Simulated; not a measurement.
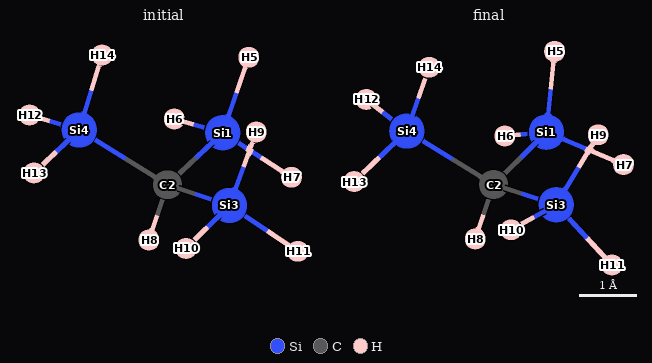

The structure of CH10Si3 before (left) and after (right) a relaxation, at one scale.

The picture is a ball-and-stick view, seen from a free direction.

The start comes from PBE-D4/def2-SVP.

The calculation used an electronic-structure code, RKS PBE0-D4/def2-TZVP.

Input
```yaml
crystal:
  periodic: [false, false, false]
  atoms:
    - {symbol: Si, position_ang: [-0.870523, 1.573193, 0.201822]}
    - {symbol: C, position_ang: [-0.410365, -0.213832, -0.249387]}
    - {symbol: Si, position_ang: [1.079314, -0.261094, -1.427499]}
    - {symbol: Si, position_ang: [-0.089036, -1.254602, 1.307317]}
    - {symbol: H, position_ang: [0.277819, 2.215584, 0.934281]}
    - {symbol: H, position_ang: [-2.082680, 1.609319, 1.093872]}
    - {symbol: H, position_ang: [-1.159895, 2.384773, -1.032793]}
    - {symbol: H, position_ang: [-1.279099, -0.663127, -0.783812]}
    - {symbol: H, position_ang: [2.276600, 0.344912, -0.744240]}
    - {symbol: H, position_ang: [1.417735, -1.676927, -1.811459]}
    - {symbol: H, position_ang: [0.800898, 0.522239, -2.682724]}
    - {symbol: H, position_ang: [-1.282147, -1.237168, 2.225407]}
    - {symbol: H, position_ang: [0.216991, -2.683904, 0.946740]}
    - {symbol: H, position_ang: [1.091488, -0.688666, 2.051473]}
basis:
  gaussian: {orbitals: def2-TZVP}
hamiltonian: {xc: pbe0, dispersion: d4}
relax: {f_tol: 0.005, max_steps: 150}
```

Run as
```bash
dft run in.yaml --threads 4 --pin off --events-out ev --progress --plain --max-ram 10444MiB
```

> What changed between the two?

The largest moves after the best rigid fit, 0.39 Å, are those of H5 and H9. Largest moves by element: H 0.39 Å, Si 0.04 Å. C stays in place. Some distances before and after: C2–Si3 1.900 → 1.874 Å, Si1–H5 1.506 → 1.487 Å, C2–H8 1.115 → 1.097 Å. After 17 accepted moves (21 points after the start) the energy has fallen by 5.39 kJ/mol. Largest force component: 0.4 eV/Å at the start, 0.0007 eV/Å at the end. The line search rejected the trial steps at points 7, 9, 15, 16 of the run, counted from 0. The forces were under the threshold at step 5 (counted from 0), but the run went on from there.

A run of the PBE0-D4/def2-TZVP relaxation behind this (14 atoms in its input) took 83 s (wall time) on 4 threads of Arm Neoverse V1. The host was shared, and the program was a development build.
